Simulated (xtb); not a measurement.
# CH4ClFNSi (SMILES CN[Si](F)Cl): GFN0-xTB

Aim: the energy difference between two shapes of CH4ClFNSi at GFN0-xTB, from 2 runs. 

The calculation is run with xtb 6.7.1.

4 further runs of the same task are left out: 1 that didn't finish, 3 set aside as unsound or not needed.

**1. The molecule**

CH4ClFNSi: 9 atoms, total charge 0, spin state doublet. As SMILES, `CN[Si](F)Cl`. Geometry: optimised at GFN2-xTB. This is one conformer, not always the lowest.

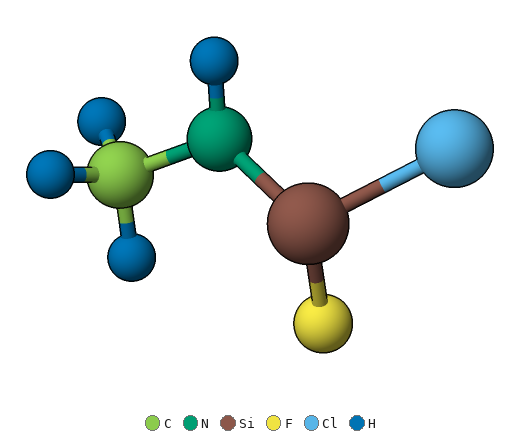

Viewed from a chosen angle; carbon green, nitrogen teal, silicon brown, fluorine yellow, chlorine blue, hydrogen blue.

**2. Energy and forces at GFN0-xTB**

File mol.xyz:

```xyz
9

C     -0.53243500    -0.93249900     0.65182700
N      0.19480300     0.28988800     0.39850400
Si     0.95277300     0.66985600    -1.09765800
F     -0.21466700     0.33395600    -2.17590400
Cl     1.27264300     2.66512600    -1.17704800
H     -1.00205800    -1.26115800    -0.27151900
H     -1.30858500    -0.74218000     1.39419000
H      0.11519800    -1.73354500     1.02099900
H      0.61083000     0.66415700     1.23940900
```

Run with:

```sh
$ xtb mol.xyz --gfn 0 -u 1 --grad > run.log
```

What it wrote:

```text
* xtb version 6.7.1
[...]
          :  # basis functions                  40          :
[...]
          :  # electrons                        31          :
[...]
 Zeroth order Hamiltonian       ...        0 min,  0.000 sec ( 12.089%)
[...]
         ::                     SUMMARY                     ::
         :::::::::::::::::::::::::::::::::::::::::::::::::::::
         :: total energy             -17.224536105074 Eh    ::
         :: gradient norm              0.013283531582 Eh/a0 ::
         :: HOMO-LUMO gap              2.952046947949 eV    ::
         ::.................................................::
         :: H0 energy                -17.186404929498 Eh    ::
         :: repulsion energy           0.136976810799 Eh    ::
         :: electrostat energy        -0.159965353804 Eh    ::
         :: -> Gsolv                   0.000000000000 Eh    ::
         ::    -> Gsasa                0.000000000000 Eh    ::
         ::    -> Gshift               0.000000000000 Eh    ::
         :: dispersion energy         -0.002452636483 Eh    ::
         :: short-range corr.         -0.012689996087 Eh    ::
         :: add. restraining           0.000000000000 Eh    ::
         :: total charge               0.000000000000 e     ::
         :::::::::::::::::::::::::::::::::::::::::::::::::::::
[...]
        16        1.0000           -0.3289390              -8.9509 (HOMO)
        17                         -0.2204533              -5.9988 (LUMO)
[...]
     #   Z          covCN         q      C6AA      α(0)
     1   6 C        3.711     0.084    21.600     6.719
     2   7 N        2.588    -0.976    49.426    10.525
     3  14 Si       2.359     0.748   190.360    29.241
     4   9 F        0.705    -0.266    12.002     3.992
     5  17 Cl       0.804    -0.263   105.361    15.690
     6   1 H        0.925     0.114     1.666     2.018
     7   1 H        0.924     0.098     1.806     2.102
     8   1 H        0.924     0.071     2.079     2.255
     9   1 H        0.861     0.391     0.496     1.103
[...]
     #   Z sym  total        # sym  WBO       # sym  WBO       # sym  WBO
 ---------------------------------------------------------------------------
     1   6 C    3.943 --     7 H    0.982     2 N    0.980     8 H    0.980
                             6 H    0.979
     2   7 N    3.032 --     3 Si   1.040     1 C    0.980     9 H    0.957
     3  14 Si   3.268 --     5 Cl   1.143     2 N    1.040     4 F    1.030
     4   9 F    1.082 --     3 Si   1.030
     5  17 Cl   1.201 --     3 Si   1.143
     6   1 H    0.991 --     1 C    0.979
     7   1 H    0.991 --     1 C    0.982
     8   1 H    0.987 --     1 C    0.980
     9   1 H    0.982 --     2 N    0.957
 ---------------------------------------------------------------------------
[...]
          | TOTAL ENERGY              -17.224536105074 Eh   |
          | GRADIENT NORM               0.013283531582 Eh/α |
          | HOMO-LUMO GAP               2.952046947949 eV   |
           -------------------------------------------------
[...]
```

Standard error:

```text
normal termination of xtb
```

Wall time 0.03 s (1 thread of Intel Xeon 6975P-C (Granite Rapids), shared host).

**3. The distorted shape, same level**

File .CHRG:

```
0
```

File .UHF:

```
1
```

File in.coord:

```
$coord angs
    -0.5057160    -0.8982610     0.5950020  C
     0.1929980     0.3044880     0.4072440  N
     0.9790000     0.6135630    -1.0886970  Si
    -0.1880190     0.3230790    -2.1821490  F
     1.3093080     2.6331200    -1.1207400  Cl
    -1.0344570    -1.2829420    -0.2561680  H
    -1.3104770    -0.8015600     1.4049560  H
     0.1233220    -1.7480720     0.9895490  H
     0.5667410     0.6898180     1.2672880  H
$end
```

Run with:

```sh
$ xtb in.coord --json --molden --gfn 0 --grad -P 1 > run.log 2> xtb.err
```

What it wrote:

```text
* xtb version 6.7.1
[...]
          :  # basis functions                  40          :
[...]
          :  # electrons                        31          :
[...]
 Zeroth order Hamiltonian       ...        0 min,  0.000 sec ( 12.377%)
[...]
         ::                     SUMMARY                     ::
         :::::::::::::::::::::::::::::::::::::::::::::::::::::
         :: total energy             -17.218523409409 Eh    ::
         :: gradient norm              0.081778390570 Eh/a0 ::
         :: HOMO-LUMO gap              2.945687269560 eV    ::
         ::.................................................::
         :: H0 energy                -17.175058366356 Eh    ::
         :: repulsion energy           0.129940425519 Eh    ::
         :: electrostat energy        -0.159069004710 Eh    ::
         :: -> Gsolv                   0.000000000000 Eh    ::
         ::    -> Gsasa                0.000000000000 Eh    ::
         ::    -> Gshift               0.000000000000 Eh    ::
         :: dispersion energy         -0.002463568499 Eh    ::
         :: short-range corr.         -0.011872895362 Eh    ::
         :: add. restraining           0.000000000000 Eh    ::
         :: total charge              -0.000000000000 e     ::
         :::::::::::::::::::::::::::::::::::::::::::::::::::::
[...]
        16        1.0000           -0.3311698              -9.0116 (HOMO)
        17                         -0.2229178              -6.0659 (LUMO)
[...]
     #   Z          covCN         q      C6AA      α(0)
     1   6 C        3.735     0.150    20.423     6.526
     2   7 N        2.590    -0.989    50.081    10.594
     3  14 Si       2.397     0.746   189.700    29.284
     4   9 F        0.705    -0.266    12.001     3.992
     5  17 Cl       0.803    -0.256   105.140    15.673
     6   1 H        0.926     0.089     1.889     2.149
     7   1 H        0.913     0.078     2.001     2.213
     8   1 H        0.918     0.053     2.279     2.361
     9   1 H        0.860     0.394     0.490     1.096
[...]
     #   Z sym  total        # sym  WBO       # sym  WBO       # sym  WBO
 ---------------------------------------------------------------------------
     1   6 C    3.945 --     2 N    1.010     6 H    0.976     8 H    0.970
                             7 H    0.970
     2   7 N    3.058 --     3 Si   1.030     1 C    1.010     9 H    0.955
     3  14 Si   3.225 --     5 Cl   1.103     4 F    1.034     2 N    1.030
     4   9 F    1.084 --     3 Si   1.034
     5  17 Cl   1.161 --     3 Si   1.103
     6   1 H    0.992 --     1 C    0.976
     7   1 H    0.990 --     1 C    0.970
     8   1 H    0.988 --     1 C    0.970
     9   1 H    0.981 --     2 N    0.955
 ---------------------------------------------------------------------------
[...]
          | TOTAL ENERGY              -17.218523409409 Eh   |
          | GRADIENT NORM               0.081778390570 Eh/α |
          | HOMO-LUMO GAP               2.945687269560 eV   |
           -------------------------------------------------
[...]
```

Standard error:

```text
normal termination of xtb
```

Wall time 0.033 s (1 thread of Intel Xeon 6975P-C (Granite Rapids), shared host).

**4. What came out**

Level: GFN0-xTB.

| quantity | value |
| --- | --- |
| first shape: total energy | -17.22454 Eh |
| first shape: dipole moment | 3.43 D |
| first shape: HOMO energy (partly filled) | -8.95 eV |
| first shape: LUMO energy | -6.00 eV |
| first shape: dispersion energy | -6.44 kJ/mol |
| first shape: largest force on an atom | 0.513 eV/Å |
| first shape: mean polarisability (D4 model) | 73.6 bohr³ |
| distorted shape: total energy | -17.21852 Eh |
| distorted shape: dipole moment | 3.50 D |
| distorted shape: HOMO energy (partly filled) | -9.01 eV |
| distorted shape: LUMO energy | -6.07 eV |
| distorted shape: dispersion energy | -6.47 kJ/mol |
| distorted shape: largest force on an atom | 3.583 eV/Å |
| distorted shape: mean polarisability (D4 model) | 73.9 bohr³ |
| energy change with the atoms displaced | 0.164 eV |

**Reading.** With the atoms displaced the energy rises by 0.16 eV (15.8 kJ/mol). The first shape isn't relaxed at this level, so the change isn't measured from a minimum. The largest force (first shape) is 0.51 eV/Å: the shape isn't a stationary point for this species at this level.
